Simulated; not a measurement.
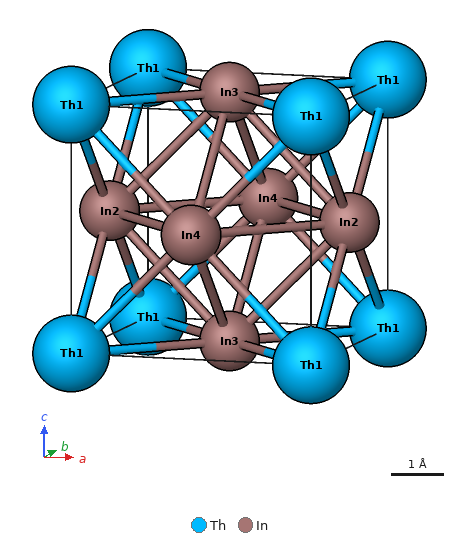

The input geometry (ball-and-stick view of the cell of the calculation, seen slightly off an axis; atoms are numbered from 1 in the order of the input).

Single-point calculation of ThIn$_{3}$

The run: single-point calculation of ThIn$_{3}$ (4 atoms in the cell). Method and program: DFT, PBE, dispersion d3bj, plane waves, PAW, spin-orbit coupling.

The structure was built on a prototype by a generator; it need not be a known phase. Figures and captions count atoms from 1; the log counts them from 0 in places.

**The input**
```yaml
crystal:
  lattice:
    - [4.8673475205, 0.0, 0.0]
    - [0.0, 4.8673475205, 0.0]
    - [0.0, 0.0, 4.8673475205]
  atoms:
    - { symbol: Th, position: [0.0, 0.0, 0.0] }
    - { symbol: In, position: [0.0, 0.5, 0.5] }
    - { symbol: In, position: [0.5, 0.5, 0.0] }
    - { symbol: In, position: [0.5, 0.0, 0.5] }
basis:
  ecutwfc: "29.4 Ry"
  ecutrho_ratio: 4
kpoints:
  mp_grid: { grid: [8, 8, 8] }
hamiltonian:
  xc: pbe
  dispersion: d3bj
scf:
  occupations: { method: gaussian, width: 0.05 }
output:
  forces: true
  stress: true
  write_density: true
  write_potential: true
  elf: true
  volumetric_format: npy
magnetization:
  noncollinear: true
  spin_orbit: true
```

Run on 4 threads of Arm Neoverse V2, 24 GiB of memory available, shared host.

Launched with:
```bash
dft run input.yaml --threads 4 --pin off --max-ram 8192MiB --backend cpu --events-out ev --progress --plain --runs-dir out
```

**What the program printed**
```
Warning: basis.ecutwfc = 400.00737781602356 eV is below the records' recommended 420 eV, and the density's cutoff is lower with it unless basis.ecutrho_ratio is high enough to keep the records' density cutoff: compare with a run at a higher cutoff
Warning: basis.ecutrho_ratio = 4 (ecutrho = 1600.0295112640943 eV) is below the records' recommended 1680 eV
Engine: dft, aarch64-unknown-linux-gnu
Pseudopotentials: kind: paw_fr
Pseudopotential: Th, paw_fr, valence charge 12, recommended cutoff 420 eV (normal), Th.paw#standard-fr
Pseudopotential: In, paw_fr, valence charge 13, recommended cutoff 420 eV (normal), In.paw#standard-fr
Functional definition: PBE
  parameter kappa = 0.804
  parameter beta = 0.06672455060314922
  exchange = pbe_x(kappa = kappa, mu = beta*pi^2/3)
  correlation = pbe_c(beta = beta)
non-collinear run that drives no moment, with spin-orbit: no starting moment large enough to seed its density (crystal.atoms[].spin), no starting occupations that ask for one, no magnetisation constraint and no magnetic field, so the semilocal B_xc is pinned to zero
Crystal: 4 atoms, lattice volume = 115.313 Å³
Basis set: ecut = 400.00737781602356 eV, 2103 PW (Γ), exchange–correlation on 64×64×64 points (8 copies of the dense FFT grid, shifted against one another)
Bands: 62, of which v1, the nominal top of the filled ones, is band 51 counted from 1 (50 counted from 0)
Symmetry: 48 space group operations + 48 with time reversal
Magnetic group: BNS 221.93 (UNI 1595), of the structure as read, at distance tolerance 4.9e-5 Å
k-points: 35 of 512
Projection manifold: j_resolved (fully-relativistic pseudo-atomic orbitals)
Non-local potential: Th, projectors of the file, l = 0: 3, l = 1: 4, l = 2: 4, l = 3: 6
Non-local potential: In, projectors of the file, l = 0: 2, l = 1: 4, l = 2: 4, l = 3: 4
PAW form: soft (Blöchl's): semilocal exchange-correlation on the pseudo side does not see the compensation charge
PAW one-centre angular grid: Th, 590 points (default); XC on 64 Gauss nodes
PAW one-centre angular grid: In, 590 points (default); XC on 64 Gauss nodes
Initial density: superposition of atomic densities (chi_scale 0.1, normalization cell, long waves kept (reshape's long-wave potential 0.00 eV rms))
Initial wavefunctions: pseudopotential atomic-orbital guess
Functional: x = pbe(κ = 0.804, μ = 0.2195149727645171), c = pbe(β = 0.06672455060314922)
SCF iter   1: F=—  HF=-30109.752745 eV  |F-HF|=—  |Δ(HF+E_count)|=         —  Δρ=2.82e-2  dr2=2.49e0  dr2_m=0.00e0 (ungated)  ethr=3.10e-3  |M|=0.00e0 ∫|m|=0.00e0 μB  |m|>n=0.0e0 m-floor=0.0e0 τ_xc=0.0e0  β_m=0.30  ⟨swp⟩=4.9  Hψ=5242  notcnv=0
preconditioner: auto → Kerker (q_TF=auto, 2.381 Å⁻¹)  [metal: Δε(μ)=0.011 eV  Ē_g=12.035 eV  σ=0.050 eV  W_gap=0.13  n_scr=26 (ndim 8)  ℏωp=24.2 eV  f_vac=0.000  D(μ)=4.85/eV (n_scr^D=32)]
spin=Noncollinear: Kerker preconditioning applied to the charge; magnetization (m_x, m_y, m_z) channels mix plain (no charge-response kernel on spin).
SCF iter   2: F=—  HF=-30109.371803 eV  |F-HF|=—  |Δ(HF+E_count)|=   3.81e-1  Δρ=2.06e-2  dr2=1.29e0  dr2_m=0.00e0 (ungated)  ethr=3.10e-3  |M|=0.00e0 ∫|m|=0.00e0 μB  |m|>n=0.0e0 m-floor=0.0e0 τ_xc=0.0e0  β_m=0.62  ⟨swp⟩=2.3  Hψ=1360  notcnv=0  defer=50
SCF iter   3: F=—  HF=-30109.037279 eV  |F-HF|=—  |Δ(HF+E_count)|=   3.35e-1  Δρ=5.55e-3  dr2=6.79e-2  dr2_m=0.00e0 (ungated)  ethr=2.54e-3  |M|=0.00e0 ∫|m|=0.00e0 μB  |m|>n=0.0e0 m-floor=0.0e0 τ_xc=0.0e0  β_m=0.75  ⟨swp⟩=4.0  Hψ=1976  notcnv=0  defer=98
SCF iter   4: F=—  HF=-30109.018605 eV  |F-HF|=—  |Δ(HF+E_count)|=   1.87e-2  Δρ=1.26e-3  dr2=3.26e-3  dr2_m=0.00e0 (ungated)  ethr=1.33e-4  |M|=0.00e0 ∫|m|=0.00e0 μB  |m|>n=0.0e0 m-floor=0.0e0 τ_xc=0.0e0  β_m=0.88  ⟨swp⟩=2.9  Hψ=1561  notcnv=0  defer=154
SCF iter   5: F=—  HF=-30109.018556 eV  |F-HF|=—  |Δ(HF+E_count)|=   4.91e-5  Δρ=3.48e-4  dr2=2.04e-4  dr2_m=0.00e0 (ungated)  ethr=6.39e-6  |M|=0.00e0 ∫|m|=0.00e0 μB  |m|>n=0.0e0 m-floor=0.0e0 τ_xc=0.0e0  β_m=0.94  ⟨swp⟩=2.4  Hψ=1605  notcnv=0  defer=154
SCF iter   6: F=—  HF=-30109.018551 eV  |F-HF|=—  |Δ(HF+E_count)|=   4.77e-6  Δρ=1.10e-4  dr2=2.08e-5  dr2_m=0.00e0 (ungated)  ethr=4.01e-7  |M|=0.00e0 ∫|m|=0.00e0 μB  |m|>n=0.0e0 m-floor=0.0e0 τ_xc=0.0e0  β_m=0.97  ⟨swp⟩=2.5  Hψ=1930  notcnv=0  defer=154
SCF iter   7: F=—  HF=-30109.018636 eV  |F-HF|=—  |Δ(HF+E_count)|=   8.45e-5  Δρ=3.23e-5  dr2=2.58e-6  dr2_m=0.00e0 (ungated)  ethr=4.08e-8  |M|=0.00e0 ∫|m|=0.00e0 μB  |m|>n=0.0e0 m-floor=0.0e0 τ_xc=0.0e0  β_m=0.95  ⟨swp⟩=2.0  Hψ=1868  notcnv=0  defer=154
SCF iter   8: F=—  HF=-30109.018636 eV  |F-HF|=—  |Δ(HF+E_count)|=   1.15e-7  Δρ=1.09e-5  dr2=2.30e-7  dr2_m=0.00e0 (ungated)  ethr=5.07e-9  |M|=0.00e0 ∫|m|=0.00e0 μB  |m|>n=0.0e0 m-floor=0.0e0 τ_xc=0.0e0  β_m=0.98  ⟨swp⟩=2.7  Hψ=1837  notcnv=0  defer=154
SCF iter   9: F=-30109.018636 eV  HF=-30109.018636 eV  |F-HF|=2.84e-10  |Δ(HF+E_count)|=   4.54e-8  Δρ=2.09e-6  dr2=6.62e-9  dr2_m=0.00e0 (ungated)  ethr=1.96e-10  |M|=0.00e0 ∫|m|=0.00e0 μB  |m|>n=0.0e0 m-floor=0.0e0 τ_xc=0.0e0  ⟨swp⟩=19.1  Hψ=8289  notcnv=0
SCF 1 converged in 9 iterations: F = -30109.018636 eV  dr2 = 6.62e-9
  greatest PAW one-centre occupation: 0.981 electrons in one spin orbital (limit 2), on the In atom at site 3 (counted from 0), in its partial waves of l = 2
SCF converged after 9 iterations
Magnetization: |M| = 0.0000 μB,  M = (+0.0000, +0.0000, +0.0000) μB
Absolute magnetization: 0.0000 μB (∫|m|)
  site 0: m = (+0.0000, +0.0000, +0.0000) μB, |m| = 0.0000 μB  (R = 1.42 Å)
  site 1: m = (+0.0000, +0.0000, +0.0000) μB, |m| = 0.0000 μB  (R = 1.42 Å)
  site 2: m = (+0.0000, +0.0000, +0.0000) μB, |m| = 0.0000 μB  (R = 1.42 Å)
  site 3: m = (+0.0000, +0.0000, +0.0000) μB, |m| = 0.0000 μB  (R = 1.42 Å)
Free energy (F): -30109.018636 eV
Harris-Foulkes:  -30109.018636 eV  (|F-HF|=2.84e-10)
Internal energy: -30109.014017 eV  (E = F + TS)
E sigma→0 (E₀):  -30109.016326 eV
Entropy (-TS):   -0.004619 eV (-1.155 meV/atom)
Fermi energy:    11.273806 eV
--- Per-component energies (eV) ---
  E_band       = -88.478873
  E_kinetic    = 948.349793
  E_local      = -3689.241416  (includes V_loc(G=0)·N_el)
  E_nonlocal   = 1252.829290
  E_hartree    = 1411.410033
  E_xc         = -1035.576108
  E_vxc        = -474.694732  (∫ρ·V_xc dr)
  E_paw        = -24582.828448  (= ΣΔE_a)
  E_vpaw       = -948.542021  (= ΣTr[D̂ρ^β])
  E_aug_tail   = 0.000076  (compensation charges beyond the density's cutoff)
  E_ewald      = -4412.476033
  E_disp       = -1.481203  (pairwise vdW)
  E_smearing   = -0.004619  (= −TS)
  E_closure    = -0.000000  (closes the sum)
  Σ components = -30109.018636   (vs F -30109.018636, Δ=0.00e0)
--- Forces (eV/Å), atoms counted from 1 ---
  atom   1  Th    -0.00000000     0.00000000     0.00000000
  atom   2  In     0.00000000     0.00000000    -0.00000000
  atom   3  In     0.00000000    -0.00000000     0.00000000
  atom   4  In     0.00000000    -0.00000000     0.00000000
  max |Σ_I F_I| component: 1.90e-28 eV/Å
--- Stress (GPa, compression-positive) ---
       -6.280128       0.000000       0.000000
        0.000000      -6.280128       0.000000
       -0.000000       0.000000      -6.280128
  P = ⅓ Tr σ = -6.2801 GPa (-62.801 kbar)
--- Band table (eV; the first three rows and the last of 35) ---
  k-point 0: bands = ["-28.7718", "-28.7718", "-12.4917", "-12.4917", "-4.8818", "-4.8818", "-4.8818", "-4.8818", "-3.6179", "-3.6179", "-3.6179", "-3.6179", "-3.5967", "-3.5967", "-3.5731", "-3.5731", "-3.5549", "-3.5549", "-3.5549", "-3.5549", "-2.7962", "-2.7962", "-2.7962", "-2.7962", "-2.7799", "-2.7799", "-2.7126", "-2.7126", "-2.7126", "-2.7126", "-2.7087", "-2.7087", "-2.5999", "-2.5999", "-2.5637", "-2.5637", "-2.5637", "-2.5637", "2.8019", "2.8019", "7.9544", "7.9544", "7.9544", "7.9544", "9.8666", "9.8666", "10.1131", "10.1131", "10.1131", "10.1131", "12.0578", "12.0578", "12.0851", "12.0851", "12.0851", "12.0851", "12.7502", "12.7502", "12.7502", "12.7502", "13.0135", "13.0135"]
  k-point 1: bands = ["-28.7716", "-28.7716", "-12.4934", "-12.4934", "-4.9094", "-4.9094", "-4.8931", "-4.8931", "-3.6163", "-3.6163", "-3.6118", "-3.6118", "-3.5858", "-3.5858", "-3.5681", "-3.5681", "-3.5491", "-3.5491", "-3.5450", "-3.5450", "-2.7926", "-2.7926", "-2.7893", "-2.7893", "-2.7763", "-2.7763", "-2.7120", "-2.7120", "-2.7104", "-2.7104", "-2.7102", "-2.7102", "-2.6010", "-2.6010", "-2.5743", "-2.5743", "-2.5664", "-2.5664", "2.9335", "2.9335", "7.5391", "7.5391", "8.0357", "8.0357", "9.9064", "9.9064", "10.0471", "10.0471", "10.2578", "10.2578", "11.7816", "11.7816", "11.9144", "11.9144", "11.9283", "11.9283", "12.7603", "12.7603", "12.8008", "12.8008", "12.9727", "12.9727"]
  k-point 2: bands = ["-28.7712", "-28.7712", "-12.4975", "-12.4975", "-4.9728", "-4.9728", "-4.9194", "-4.9194", "-3.6134", "-3.6134", "-3.5970", "-3.5970", "-3.5679", "-3.5679", "-3.5618", "-3.5618", "-3.5268", "-3.5268", "-3.5179", "-3.5179", "-2.7839", "-2.7839", "-2.7752", "-2.7752", "-2.7639", "-2.7639", "-2.7162", "-2.7162", "-2.7087", "-2.7087", "-2.7045", "-2.7045", "-2.6055", "-2.6055", "-2.5999", "-2.5999", "-2.5729", "-2.5729", "3.3161", "3.3161", "6.6418", "6.6418", "8.2767", "8.2767", "9.8418", "9.8418", "9.8611", "9.8611", "10.7634", "10.7634", "11.0538", "11.0538", "11.7423", "11.7423", "11.8096", "11.8096", "12.7596", "12.7596", "12.8174", "12.8174", "12.9557", "12.9557"]
  k-point 34: bands = ["-28.7685", "-28.7685", "-12.5133", "-12.5133", "-4.9806", "-4.9806", "-4.9806", "-4.9806", "-3.6004", "-3.6004", "-3.6004", "-3.6004", "-3.5677", "-3.5677", "-3.5677", "-3.5677", "-3.5552", "-3.5552", "-3.5352", "-3.5352", "-2.8091", "-2.8091", "-2.7820", "-2.7820", "-2.7229", "-2.7229", "-2.7229", "-2.7229", "-2.7030", "-2.7030", "-2.7030", "-2.7030", "-2.6777", "-2.6777", "-2.5821", "-2.5821", "-2.5821", "-2.5821", "6.2249", "6.2249", "6.2249", "6.2249", "6.2414", "6.2414", "8.1243", "8.1243", "9.2560", "9.2560", "10.0032", "10.0032", "10.0032", "10.0032", "12.5591", "12.5591", "12.5591", "12.5591", "12.5802", "12.5802", "12.9938", "12.9938", "13.1337", "13.1337"]
```

**File rho_z.tsv**
```
# z_ang	rho[e/angstrom^3]	m_x[e/angstrom^3]	m_y[e/angstrom^3]	m_z[e/angstrom^3]	m_norm[e/angstrom^3]
# format = dft-planar-average/11
# lattice	4.867347521	0.000000000	0.000000000
# lattice	0.000000000	4.867347521	0.000000000
# lattice	0.000000000	0.000000000	4.867347521
# sites	4
# site	90	0.000000000	0.000000000	0.000000000
# site	49	0.000000000	2.433673760	2.433673760
# site	49	2.433673760	2.433673760	0.000000000
# site	49	2.433673760	0.000000000	2.433673760
0.000000	7.618779e-1	0.000000e0	0.000000e0	0.000000e0	0.000000e0
0.152105	7.229041e-1	0.000000e0	0.000000e0	0.000000e0	0.000000e0
0.304209	6.244614e-1	0.000000e0	0.000000e0	0.000000e0	0.000000e0
0.456314	5.027402e-1	0.000000e0	0.000000e0	0.000000e0	0.000000e0
0.608418	3.850914e-1	0.000000e0	0.000000e0	0.000000e0	0.000000e0
0.760523	2.868642e-1	0.000000e0	0.000000e0	0.000000e0	0.000000e0
0.912628	2.157762e-1	0.000000e0	0.000000e0	0.000000e0	0.000000e0
1.064732	1.723464e-1	0.000000e0	0.000000e0	0.000000e0	0.000000e0
1.216837	1.529366e-1	0.000000e0	0.000000e0	0.000000e0	0.000000e0
1.368941	1.544084e-1	0.000000e0	0.000000e0	0.000000e0	0.000000e0
1.521046	1.781805e-1	0.000000e0	0.000000e0	0.000000e0	0.000000e0
1.673151	2.367420e-1	0.000000e0	0.000000e0	0.000000e0	0.000000e0
1.825255	3.511286e-1	0.000000e0	0.000000e0	0.000000e0	0.000000e0
1.977360	5.297705e-1	0.000000e0	0.000000e0	0.000000e0	0.000000e0
2.129465	7.459442e-1	0.000000e0	0.000000e0	0.000000e0	0.000000e0
2.281569	9.324302e-1	0.000000e0	0.000000e0	0.000000e0	0.000000e0
2.433674	1.007496e0	0.000000e0	0.000000e0	0.000000e0	0.000000e0
2.585778	9.324302e-1	0.000000e0	0.000000e0	0.000000e0	0.000000e0
2.737883	7.459442e-1	0.000000e0	0.000000e0	0.000000e0	0.000000e0
2.889988	5.297705e-1	0.000000e0	0.000000e0	0.000000e0	0.000000e0
3.042092	3.511286e-1	0.000000e0	0.000000e0	0.000000e0	0.000000e0
3.194197	2.367420e-1	0.000000e0	0.000000e0	0.000000e0	0.000000e0
3.346301	1.781805e-1	0.000000e0	0.000000e0	0.000000e0	0.000000e0
3.498406	1.544084e-1	0.000000e0	0.000000e0	0.000000e0	0.000000e0
3.650511	1.529366e-1	0.000000e0	0.000000e0	0.000000e0	0.000000e0
3.802615	1.723464e-1	0.000000e0	0.000000e0	0.000000e0	0.000000e0
3.954720	2.157762e-1	0.000000e0	0.000000e0	0.000000e0	0.000000e0
4.106824	2.868642e-1	0.000000e0	0.000000e0	0.000000e0	0.000000e0
4.258929	3.850914e-1	0.000000e0	0.000000e0	0.000000e0	0.000000e0
4.411034	5.027402e-1	0.000000e0	0.000000e0	0.000000e0	0.000000e0
4.563138	6.244614e-1	0.000000e0	0.000000e0	0.000000e0	0.000000e0
4.715243	7.229041e-1	0.000000e0	0.000000e0	0.000000e0	0.000000e0
```

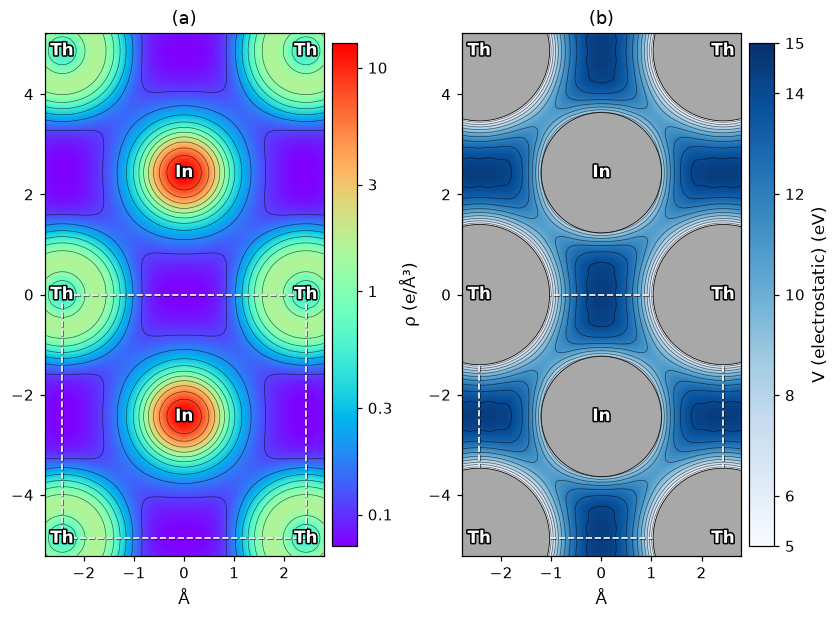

(a) valence charge density (pseudo); (b) electrostatic potential (local pseudopotential plus Hartree) felt by an electron on the (001) plane of the conventional cell. Grey discs, where drawn, cover atomic cores. Atoms in the plane: Th and In. Th–In (3.44 Å): the density is about 0.15 e/Å³ at the midpoint. Away from the nuclei the density in this plane falls to 0.07 e/Å³ at its lowest. Outside the cores the potential energy rises away from the atoms and is highest about 2.3 Å from the nearest atoms; outside the discs it spans about 9 eV, and its zero is arbitrary. The fields are those of the smooth PAW valence density.

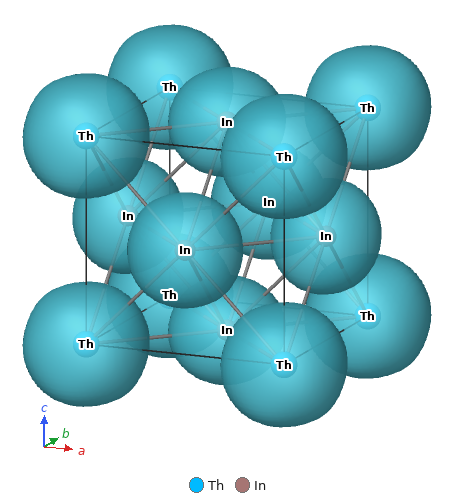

Isosurface of the valence electron density at 0.2 e/Å³ (cyan), seen slightly off an axis. Sticks mark near contacts. The outline is the cell set on symmetry axes. At this value the density breaks into separate islands; it holds about 80 % of the electrons treated as valence (semicore included). It is pinched off along the Th–In (3.44 Å) and In–In (3.44 Å) contacts. On the grid the lowest density along these lines, outside the cores, is 0.15 e/Å³ (Th–In, 3.44 Å) and 0.12 e/Å³ (In–In, 3.44 Å).

**Key numbers**

```csv
quantity,value
outcome,converged
space group (tolerance 0.01 Å),Pm-3m (221)
electrons treated,51
free energy,−30109.0186 eV
Fermi energy,11.274 eV
net moment of the cell,0.00 μB
integrated absolute moment,0.00 μB
pressure,−6.28 GPa
largest force (length of the vector),under 0.001 eV/Å
wall time,17 s (CPU time 65 s)
peak memory,1.1 GiB
```

**Notes**

Settings chosen away from the usual ones: basis.ecutwfc = "29.4 Ry", hamiltonian.dispersion = "d3bj". The program warns: the cutoff is below the recommended one.
